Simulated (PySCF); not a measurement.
## NMR shielding calculation of C4H4F3N

- system: C4H4F3N
- method: GIAO PBE0/pcSseg-1 NMR shielding, non-relativistic, gas phase (PySCF 2.14.0)

The geometry comes from this level: GFN2-xTB, NEB image 8 of 0 to 8. It belongs to a series of runs on one base structure; here: NEB image 8 of 0 to 8. Figures and captions count atoms from 1; the log counts them from 0 in places.

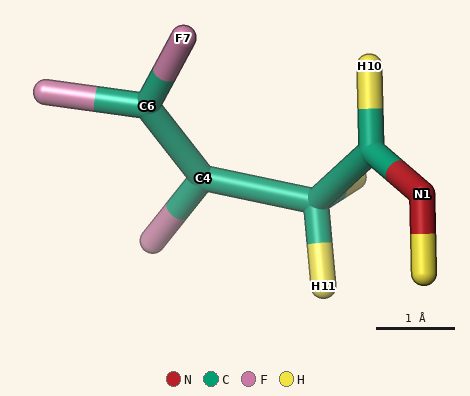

Figure 1. The structure as given in the input (stick view, seen at a tilt; atoms are numbered from 1 in the order of the input). Bond lengths as drawn: C–C 1.33 to 1.51 Å, C–F 1.33 to 1.35 Å, C–H 1.08 to 1.10 Å, C–N 1.25 Å and H–N 1.02 Å.

Summary

| quantity | value |
| --- | --- |
| outcome | converged |
| total energy | −508.466242 hartree |
| HOMO | −7.47 eV |
| LUMO | −0.37 eV |
| dipole moment | 1.79 D |
| isotropic shielding, N | −106.5 ppm |
| isotropic shielding, C | 18.9 to 140.4 ppm |
| isotropic shielding, F | 272.3 to 354.7 ppm |
| isotropic shielding, H | 20.4 to 28.9 ppm |
| hardware | 1 CPU thread, shared host |
| wall time | 38 s |
| peak memory | 0.81 GiB |

The input
```
{"job": {"kind": "nmr", "xc": "PBE0", "basis": "pcSseg-1", "pop": false}, "charge": 0, "multiplicity": 1}
N     -1.969300     0.810700     1.182700
C     -1.281900    -0.001900     0.531400
C     -0.451600     0.289600    -0.696600
C      0.994700    -0.079500    -0.603200
F      1.741800     0.441300    -1.601800
C      1.627900    -0.818700     0.298700
F      1.049900    -1.406500     1.337800
F      2.927600    -1.078600     0.282900
H     -1.938400     1.779500     0.864900
H     -1.310600    -1.036000     0.856800
H     -0.499900     1.357400    -0.939000
H     -0.889000    -0.258000    -1.540600
```

The first line tells a small driver script what to run in PySCF; the rest is the geometry in Å.

Launched with:
```bash
OMP_NUM_THREADS=1 python <driver script> task.json out
```

What the program printed
```
coarse grid: 11144 points
cycle   1  E = -508.2921651983  dE =  1.284e+00  |g| = 7.863e-01  |ddm| = 3.213e+00
cycle   2  E = -508.1359470127  dE =  1.562e-01  |g| = 1.244e+00  |ddm| = 1.393e+00
cycle   3  E = -508.3993287105  dE = -2.634e-01  |g| = 1.119e-01  |ddm| = 8.984e-01
cycle   4  E = -508.4011251185  dE = -1.796e-03  |g| = 6.754e-02  |ddm| = 1.170e-01
cycle   5  E = -508.4020611525  dE = -9.360e-04  |g| = 1.464e-02  |ddm| = 5.270e-02
cycle   6  E = -508.4020990738  dE = -3.792e-05  |g| = 5.133e-03  |ddm| = 1.527e-02
cycle   7  E = -508.4021040099  dE = -4.936e-06  |g| = 1.301e-03  |ddm| = 4.580e-03
final grid: 112128 points
cycle   8  E = -508.4662308009  dE = -3.954e-05  |g| = 7.588e-03  |ddm| = 2.300e-02
cycle   9  E = -508.4662217012  dE =  9.100e-06  |g| = 1.088e-02  |ddm| = 1.374e-02
cycle  10  E = -508.4662421830  dE = -2.048e-05  |g| = 9.914e-04  |ddm| = 7.718e-03
cycle  11  E = -508.4662423695  dE = -1.865e-07  |g| = 2.651e-04  |ddm| = 8.802e-04
cycle  12  E = -508.4662423800  dE = -1.046e-08  |g| = 1.614e-04  |ddm| = 2.910e-04
cycle  13  E = -508.4662423851  dE = -5.166e-09  |g| = 3.159e-05  |ddm| = 1.259e-04
cycle  14  E = -508.4662423853  dE = -1.991e-10  |g| = 6.765e-06  |ddm| = 2.724e-05
```

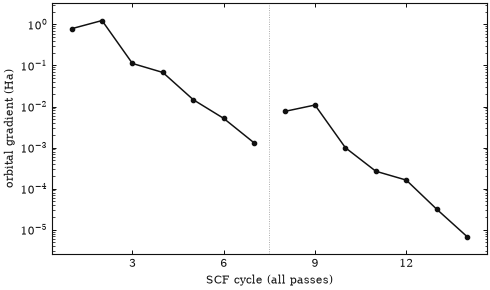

Figure 2. Convergence of the self-consistent field: orbital gradient against the SCF cycle. The dotted line marks the change from a coarse to the final integration grid. The first 7 cycles use a coarse grid, the final grid takes over at cycle 8, and the field converges after 14 cycles in all.

```
converged SCF energy = -508.4662423853

GIAO shielding tensors (ppm)
atom      isotropic    diamagn.    paramagn.     s11        s22        s33       span
  0 N     -106.479     320.701    -427.180   -447.708    -91.610    219.882    667.590
  1 C       20.690     252.201    -231.511    -94.364     25.045    131.389    225.753
  2 C      140.449     250.906    -110.457    117.110    137.282    166.955     49.844
  3 C       52.374     253.009    -200.635     10.558     60.731     85.832     75.275
  4 F      354.696     471.284    -116.588    292.590    373.539    397.959    105.369
  5 C       18.892     249.064    -230.172    -42.362     41.789     57.249     99.611
  6 F      298.721     475.089    -176.368    266.816    297.970    331.376     64.560
  7 F      272.296     469.466    -197.170    253.529    273.062    290.298     36.769
  8 H       20.384      32.937     -12.553      9.615     25.414     26.121     16.506
  9 H       23.648      30.093      -6.445     20.968     22.715     27.262      6.294
 10 H       28.936      31.131      -2.195     25.957     28.583     32.267      6.310
 11 H       27.979      28.975      -0.996     25.114     27.003     31.821      6.707
```

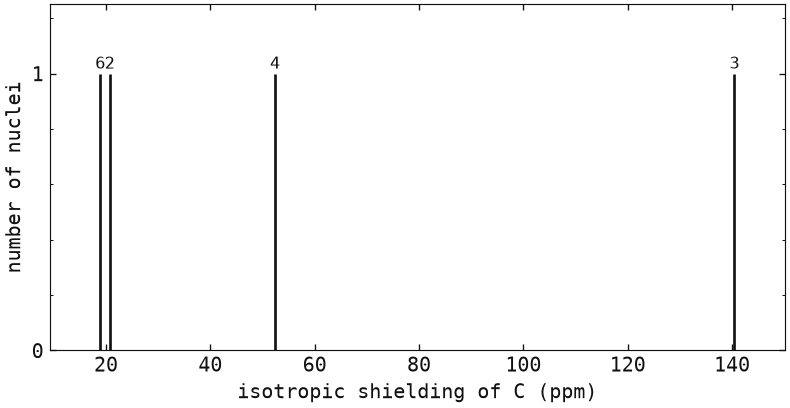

Figure 3. Isotropic shieldings of the carbon nuclei in this fixed geometry, labelled by atom number; shielding grows to the right, so chemical shift grows to the left. The least shielded is C6 (18.9 ppm), the most shielded C3 (140.4 ppm).

Hardware: one thread of AMD EPYC. The machine was shared with other jobs.
